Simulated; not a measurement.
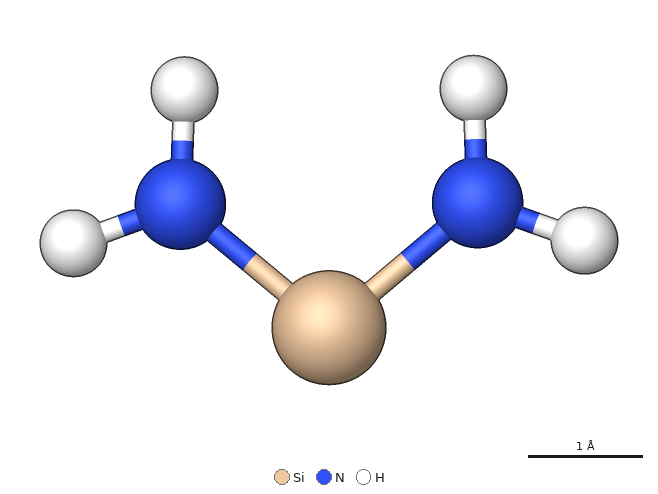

The picture shows a molecular structure as a ball-and-stick model. Every bond is drawn as one stick, whatever its order.

Describe the molecule.

Formula H₄N₂Si. This geometry has C2v symmetry. All atoms lie on one plane. Coordination: 1 Si bent; 2 N trigonal planar.

More results for the same structure follow; atom numbers are the same in all pictures, views and colours differ. The geometry was computed by an optimisation with PBE0-D4/def2-TZVP.

**Electronic properties**

Method: RKS PBE0-D4/def2-TZVPP.

Predict the main results.

- HOMO energy (Kohn–Sham orbital): −6.34 eV
- LUMO energy (Kohn–Sham orbital): −0.26 eV
- HOMO–LUMO gap: 6.07 eV
- dispersion correction: −9.1 kJ/mol

**Vibrations**

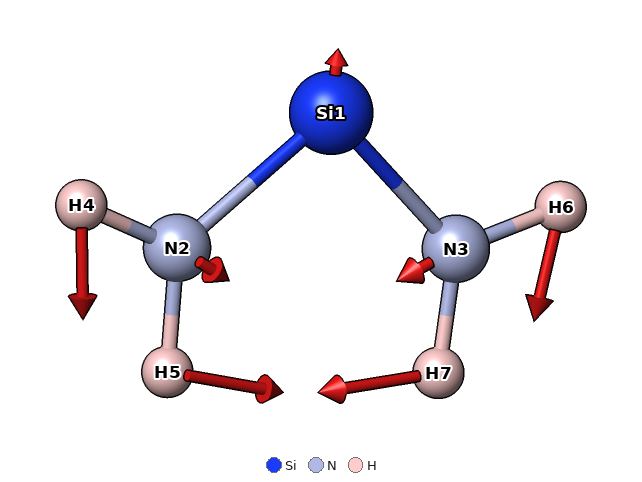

The arrows show one normal mode. Harmonic vibrations computed with RKS PBE0-D4/def2-TZVP at a stationary point of the same level.

At what wavenumber does it lie?

Answer. 304 cm⁻¹; it is mode 1 of 15 counted from the lowest.

**Thermal motion**

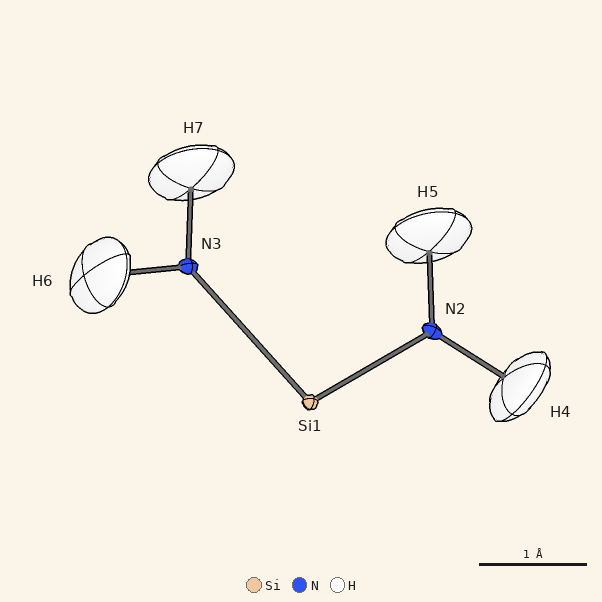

Displacement ellipsoids at the 50 % level, enlarged 1.5 times, from the internal vibrations of the free molecule (harmonic, no overall translation or rotation; no half-axis is drawn under 0.075 Å). Vibrations computed with RKS PBE0-D4/def2-TZVP. Temperature: 298 K.

Which atom moves most?

Answer. H5, H7, with U_eq = 0.0257 Å².

Does H5 move more along its bond or across it?

Answer. Across it: the root-mean-square amplitude is 0.072 Å along the bond and up to 0.218 Å across, since bending and torsion are softer than stretching.

List U_eq and the three principal root-mean-square amplitudes for each kind of atom.

```
  atom  U_eq (Å²)   rms amplitudes (Å)
   Si1    0.00040  0.009, 0.017, 0.029
N2, N3     0.0012  0.027, 0.029, 0.044
H4, H6     0.0232  0.078, 0.140, 0.210
H5, H7     0.0257  0.072, 0.156, 0.218
```

Wall-clock times with 7 atoms in the input: PBE0-D4/def2-TZVPP, 0.75 s; PBE0-D4/def2-TZVP relaxation, 5.5 s; PBE0-D4/def2-TZVP vibrational analysis, 22 s. They ran on 4 threads of Arm Neoverse V2. Launch command: `dft run in.yaml --threads 4 --pin off --events-out ev --progress --plain --max-ram 9574MiB`. Each time covers all that its run computed. The hosts were shared, and the program was a development build.
